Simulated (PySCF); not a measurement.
**NMR shielding calculation of C5H9Br**

The run: NMR shielding calculation of C5H9Br (5-bromo-1-pentene). Method and program: GIAO B97-D/pcSseg-1 NMR shielding, non-relativistic, gas phase (PySCF 2.14.0).

The geometry comes from this level: GFN2-xTB, MD frame at 6244.5 fs, 350 K. Figures and captions count atoms from 1; the log counts them from 0 in places.

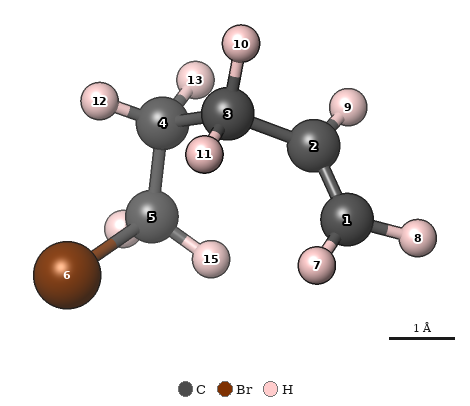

The input geometry (ball-and-stick view, seen at a tilt; atoms are numbered from 1 in the order of the input).

Input
```
{"job": {"kind": "nmr", "xc": "B97-D", "basis": "pcSseg-1", "pop": false}, "charge": 0, "multiplicity": 1}
C      4.233656    -1.532796     0.660215
C      3.934284    -1.681851    -0.585304
C      3.195296    -0.713708    -1.435607
C      1.727101    -1.163666    -1.580141
C      1.045888    -1.189639    -0.240480
Br     0.392479     0.638000     0.264882
H      4.005404    -0.663426     1.211842
H      4.897847    -2.302015     1.243535
H      4.162264    -2.614689    -1.009990
H      3.801343    -0.690846    -2.421344
H      3.161696     0.231303    -0.930175
H      1.145539    -0.508387    -2.186171
H      1.905890    -2.167066    -2.082602
H      0.140367    -1.744497    -0.181924
H      1.660610    -1.516474     0.651936
```

The first line tells a small driver script what to run in PySCF; the rest is the geometry in Å.

Command:
```bash
OMP_NUM_THREADS=1 python <driver script> task.json out
```

Log
```
coarse grid: 55480 points
cycle   1  E = -2770.8642357179  dE = -8.424e-01  |g| = 7.719e-01  |ddm| = 3.421e+00
cycle   2  E = -2770.7996330631  dE =  6.460e-02  |g| = 7.301e-01  |ddm| = 1.106e+00
cycle   3  E = -2770.9193439812  dE = -1.197e-01  |g| = 2.562e-01  |ddm| = 9.016e-01
cycle   4  E = -2770.9337613091  dE = -1.442e-02  |g| = 1.153e-01  |ddm| = 3.310e-01
cycle   5  E = -2770.9374853752  dE = -3.724e-03  |g| = 2.173e-02  |ddm| = 1.194e-01
cycle   6  E = -2770.9375702229  dE = -8.485e-05  |g| = 9.337e-03  |ddm| = 2.446e-02
cycle   7  E = -2770.9375928495  dE = -2.263e-05  |g| = 2.303e-03  |ddm| = 9.911e-03
cycle   8  E = -2770.9375940487  dE = -1.199e-06  |g| = 7.035e-04  |ddm| = 2.348e-03
final grid: 117464 points
cycle   9  E = -2770.9374788462  dE =  9.261e-08  |g| = 1.184e-03  |ddm| = 2.900e-03
cycle  10  E = -2770.9374780040  dE =  8.422e-07  |g| = 2.131e-03  |ddm| = 2.730e-03
cycle  11  E = -2770.9374791754  dE = -1.171e-06  |g| = 3.053e-04  |ddm| = 1.907e-03
cycle  12  E = -2770.9374791964  dE = -2.106e-08  |g| = 3.743e-05  |ddm| = 2.995e-04
cycle  13  E = -2770.9374791967  dE = -3.192e-10  |g| = 1.104e-05  |ddm| = 3.553e-05
```

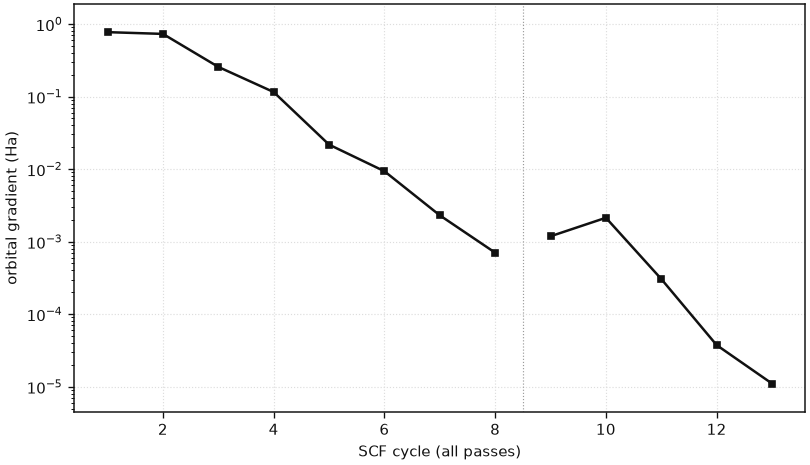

Convergence of the self-consistent field: orbital gradient against the SCF cycle. The dotted line marks the change from a coarse to the final integration grid. The first 8 cycles use a coarse grid, the final grid takes over at cycle 9, and the field converges after 13 cycles in all.

```
converged SCF energy = -2770.9374791967

GIAO shielding tensors (ppm)
atom      isotropic    diamagn.    paramagn.     s11        s22        s33       span
  0 C       62.615     252.542    -189.926    -33.946     77.525    144.266    178.212
  1 C       47.279     257.758    -210.479    -58.412     47.163    153.087    211.499
  2 C      141.730     247.514    -105.783    127.766    143.150    154.275     26.509
  3 C      147.540     245.611     -98.071    129.507    154.170    158.943     29.436
  4 C      132.583     252.064    -119.481     91.535    135.744    170.470     78.935
  5 Br    2149.450    3128.374    -978.924   1403.560   1998.654   3046.136   1642.576
  6 H       27.071      32.946      -5.875     23.800     26.118     31.294      7.494
  7 H       25.249      23.224       2.025     22.958     24.069     28.720      5.762
  8 H       26.791      28.353      -1.562     24.067     27.563     28.743      4.675
  9 H       28.012      26.253       1.758     23.552     26.466     34.018     10.466
 10 H       29.683      32.644      -2.962     25.740     30.622     32.685      6.945
 11 H       30.159      32.138      -1.978     24.890     30.894     34.694      9.804
 12 H       28.912      29.539      -0.628     23.241     27.572     35.922     12.681
 13 H       28.260      34.221      -5.961     20.634     27.876     36.269     15.635
 14 H       26.887      33.627      -6.740     21.743     25.312     33.606     11.863
```

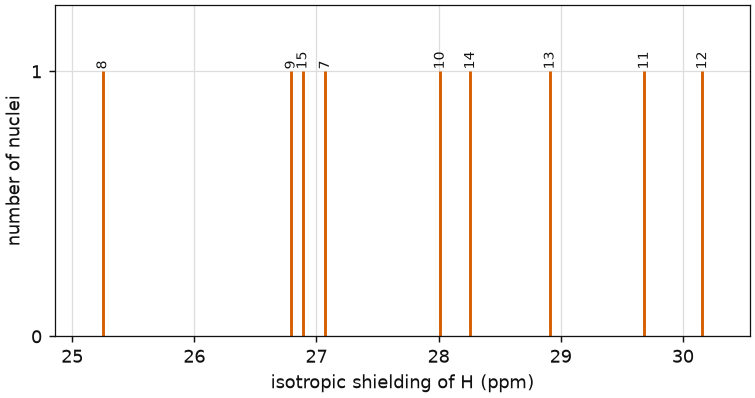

Isotropic shieldings of the hydrogen nuclei in this fixed geometry, labelled by atom number; shielding grows to the right, so chemical shift grows to the left. The least shielded is H8 (25.2 ppm), the most shielded H12 (30.2 ppm).

Results in brief

- outcome: converged
- total energy: −2770.937479 hartree
- HOMO: −6.38 eV
- LUMO: −1.21 eV
- dipole moment: 2.06 D
- isotropic shielding, C: 47.3 to 147.5 ppm
- isotropic shielding, Br: 2149.5 ppm
- isotropic shielding, H: 25.2 to 30.2 ppm
- hardware: 1 CPU thread, shared host
- wall time: 30 s
- peak memory: 0.76 GiB

Remarks

Spin–orbit coupling is left out, which matters for the heavy atoms.

Hardware: one thread of Arm Neoverse V1. The machine was shared with other jobs.
